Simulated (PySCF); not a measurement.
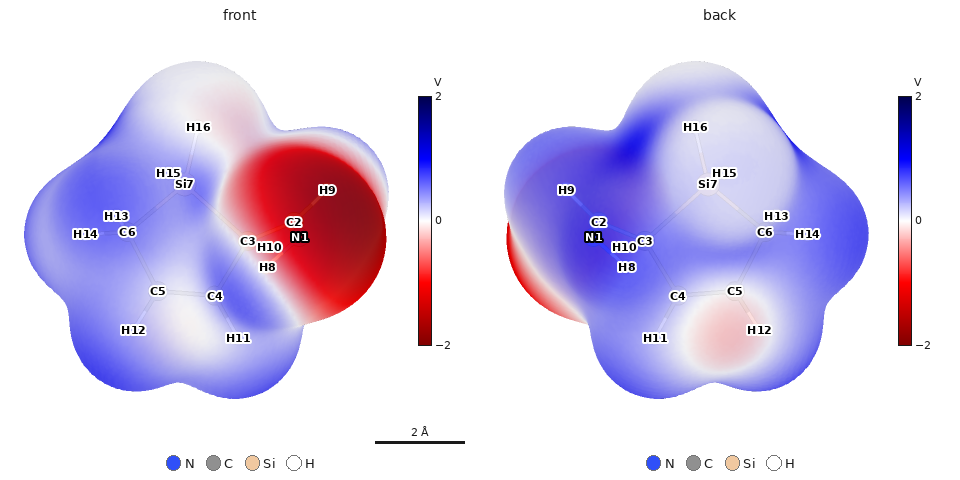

C5H9NSi (SMILES [H]/N=C\[C@H]1C=CC[SiH2]1). The molecular electrostatic potential painted on the density surface at 0.001 e/bohr³, seen from the front and from behind; red is negative and blue positive.

Geometry: PBE0-D3(BJ)/def2-SVP.

These are results of CAM-B3LYP/def2-SVPD, SCF density, gas phase in PySCF, not measurements.

Input file:

```
{"job": {"kind": "uv", "xc": "CAM-B3LYP", "basis": "def2-SVPD", "ip": true, "dynamic": true}, "charge": 0, "multiplicity": 1}
N      1.920387    -1.024513     1.370531
C      1.910749    -0.263705     0.356686
C      0.808184    -0.085591    -0.654117
C     -0.212730    -1.195629    -0.624452
C     -1.447133    -0.947898    -0.161612
C     -1.808471     0.445375     0.279522
Si    -0.288791     1.444291    -0.265512
H      1.039199    -1.553759     1.416555
H      2.800099     0.370916     0.191207
H      1.264883     0.026288    -1.653158
H      0.081436    -2.201127    -0.946466
H     -2.194011    -1.747982    -0.103286
H     -1.987058     0.490534     1.368088
H     -2.738553     0.795205    -0.198312
H     -0.557906     2.252125    -1.493726
H      0.290810     2.334030     0.783387
```

Run with:

```sh
OMP_NUM_THREADS=1 python probes_run.py task.json out
```

Q: Where is the surface potential most negative and most positive?

A: The most negative region (about −1.8 V) lies over N1, the most positive (about +0.9 V) over Si7. N1 is a likely acceptor of a hydrogen bond.

Q: How polar is the molecule by this calculation?

A: Its dipole moment is 2.96 D.

Cost: the TDDFT CAM-B3LYP/def2-SVPD run behind this (16 atoms in its input) took 7.2 min (wall time) on one thread of Arm Neoverse N1, with a peak memory of 1 GiB. The host was shared with other jobs.
